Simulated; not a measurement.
```sh
dft run in.yaml --threads 2 --pin off --events-out ev --progress --plain --max-ram 4352MiB
```

```yaml
crystal:
  periodic: [false, false, false]
  atoms:
    - {symbol: S, position_ang: [0.376099, -2.373281, 0.610856]}
    - {symbol: C, position_ang: [-0.200518, -3.238640, 1.734438]}
    - {symbol: Si, position_ang: [1.372333, 0.598922, 0.348344]}
    - {symbol: Si, position_ang: [-0.524129, 1.427891, -0.374671]}
    - {symbol: H, position_ang: [1.635480, 0.030711, -1.057191]}
    - {symbol: H, position_ang: [-1.514597, 2.164477, 0.483219]}
    - {symbol: H, position_ang: [-1.144669, 1.389911, -1.744995]}
basis:
  gaussian: {orbitals: "def2-TZVPPD.json"}
total_charge: -1
hamiltonian: {xc: r2scan, dispersion: d4}
```

Work out the structure from the coordinates.

The species is CH₃SSi₂⁻. Judged by distances it falls into 2 fragments: CS, Si2H3. The point group is C1. Coordination: 1 Si bent; 1 Si trigonal planar.

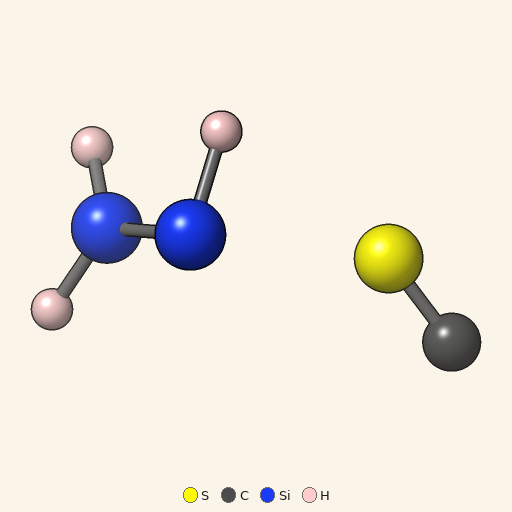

Cost: the r2SCAN-D4/def2-TZVPPD run behind this (7 atoms in its input) took 12 s on 2 threads of Arm Neoverse V1. The host was shared with other jobs. The program was a development build.
